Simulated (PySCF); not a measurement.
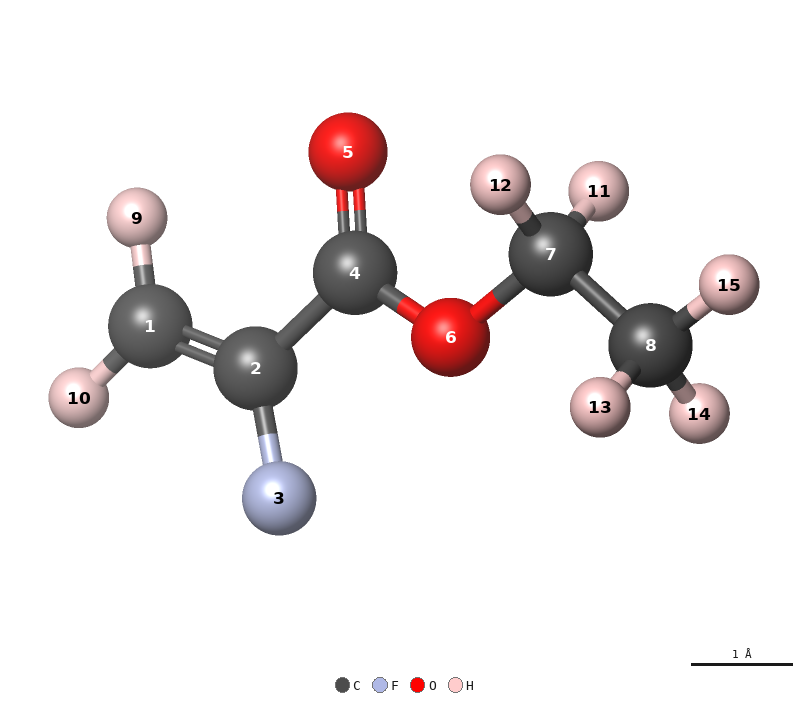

Computed geometry: PBE0-D3(BJ)/def2-SVP optimisation. No frequency run is at hand to confirm it as a minimum.

### What is the geometry at C2?

C2 has 3 neighbours (C1 at 1.33, F3 at 1.33, C4 at 1.49 Å); the arrangement is trigonal planar.

### How are the neighbours of atom 6 arranged?

O6 has 2 neighbours (C4 at 1.33, C7 at 1.43 Å); the arrangement is bent.

### What is the geometry at C7?

C7 has 4 neighbours (O6 at 1.43, C8 at 1.51, H11 at 1.10, H12 at 1.10 Å); the arrangement is tetrahedral.

### What is the geometry at C4?

C4 has 3 neighbours (C2 at 1.49, O5 at 1.20, O6 at 1.33 Å); the arrangement is trigonal planar.

### What is the dihedral angle F3–C2–C4–O6?

0° in size, that is syn (eclipsed).

Timing: the PBE0-D3(BJ)/def2-SVP geometry optimisation behind this (15 atoms in its input) needed 85 s of wall time on one thread (processor not recorded).
